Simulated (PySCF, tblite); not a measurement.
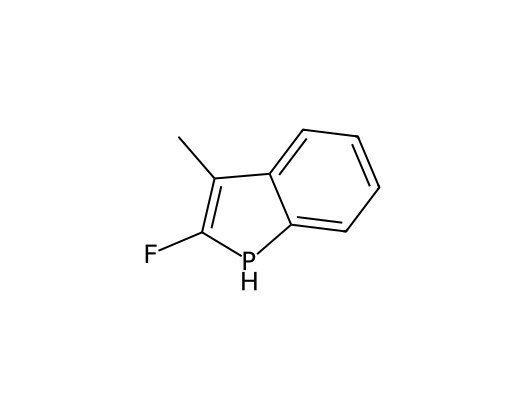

2D structure.

Question: Give its SMILES.

Answer: Cc1c(F)[pH]c2ccccc12

Question: Give the formula, hydrogens included.

Answer: C9H8FP.

Question: An optimisation with GFN2-xTB gave a structure of which point group?

Answer: C1.

The parts below concern this one geometry. Atoms keep their numbers from picture to picture. The geometry was computed by an optimisation with GFN2-xTB. A GFN2-xTB frequency run at this geometry shows a minimum.

Electronic properties

A GFN2-xTB frequency run at this geometry shows a minimum. Level of theory: PBE0/pcSseg-1, gas phase (PySCF 2.14.0).

Question: Estimate the dipole moment.

Answer: 1.83 D.

Question: Give the HOMO energy (Kohn–Sham orbital) at this level.

Answer: −6.45 eV.

Question: Estimate the LUMO energy (Kohn–Sham orbital).

Answer: −1.10 eV.

NMR shielding

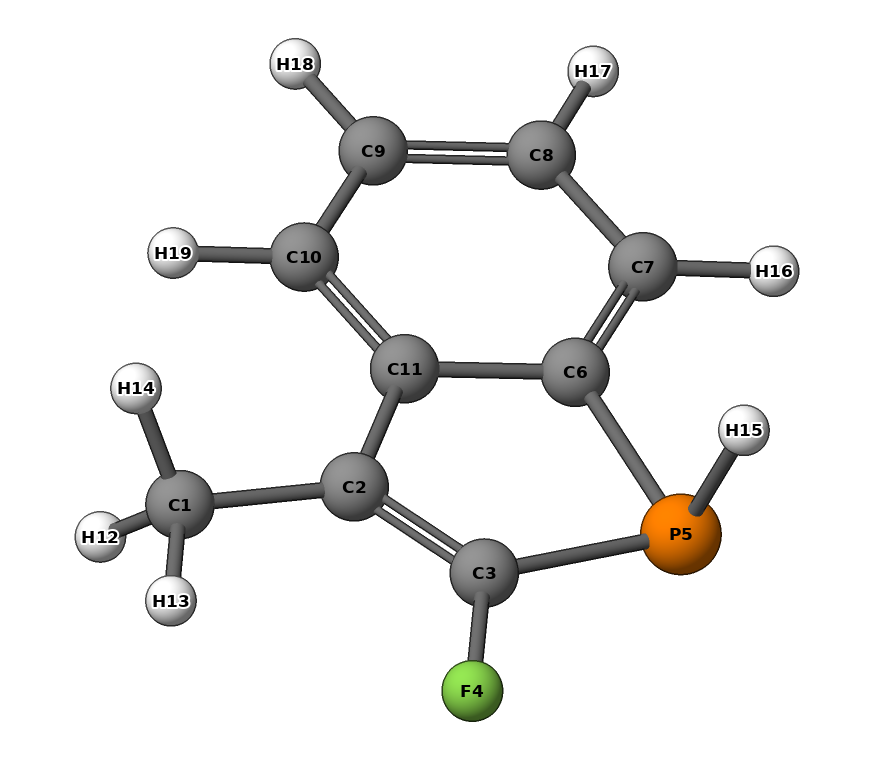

The questions are on isotropic NMR shieldings of the H atoms. A GFN2-xTB frequency run at this geometry shows a minimum. Level of theory: GIAO PBE0/pcSseg-1 NMR shielding, non-relativistic, gas phase (PySCF 2.14.0).

Question: Which H atom is the most shielded (lowest chemical shift)?

Answer: H14 (29.71 ppm).

Question: Which H atom is the least shielded (highest chemical shift)?

Answer: H16 (23.85 ppm).

Question: How wide is the range of H shifts?

Answer: 5.87 ppm.

Give the isotropic NMR shieldings of the H atoms atom by atom.

| atom | σ (ppm) |
| --- | --- |
| H12 | 29.63 |
| H13 | 28.75 |
| H14 | 29.71 |
| H15 | 26.44 |
| H16 | 23.85 |
| H17 | 24.19 |
| H18 | 24.02 |
| H19 | 24.06 |

Charges

The questions are on Mulliken charges. A GFN2-xTB frequency run at this geometry shows a minimum. Level of theory: PBE0/pcSseg-1, gas phase (PySCF 2.14.0).

Give the Mulliken charges atom by atom.

| atom | value (e) |
| --- | --- |
| C1 | −0.11 |
| C2 | −0.31 |
| C3 | 0.05 |
| F4 | −0.27 |
| P5 | 0.52 |
| C6 | −0.48 |
| C7 | −0.03 |
| C8 | −0.07 |
| C9 | −0.06 |
| C10 | −0.02 |
| C11 | −0.04 |
| H12 | 0.14 |
| H13 | 0.13 |
| H14 | 0.14 |
| H15 | 0.10 |
| H16 | 0.08 |
| H17 | 0.09 |
| H18 | 0.09 |
| H19 | 0.07 |

Mulliken values depend strongly on the basis set and can even reverse the polarity of a bond. The geometry is semi-empirical. Around P such bond lengths and angles can be off by a tenth of an ångström or more and by several degrees, and values that hang on the shape move with them.

Wall times with 19 atoms in the input: PBE0/pcSseg-1 NMR shielding in PySCF, 84 s, on one thread of Arm Neoverse N1. The hosts were shared with other jobs, which can slow a run.
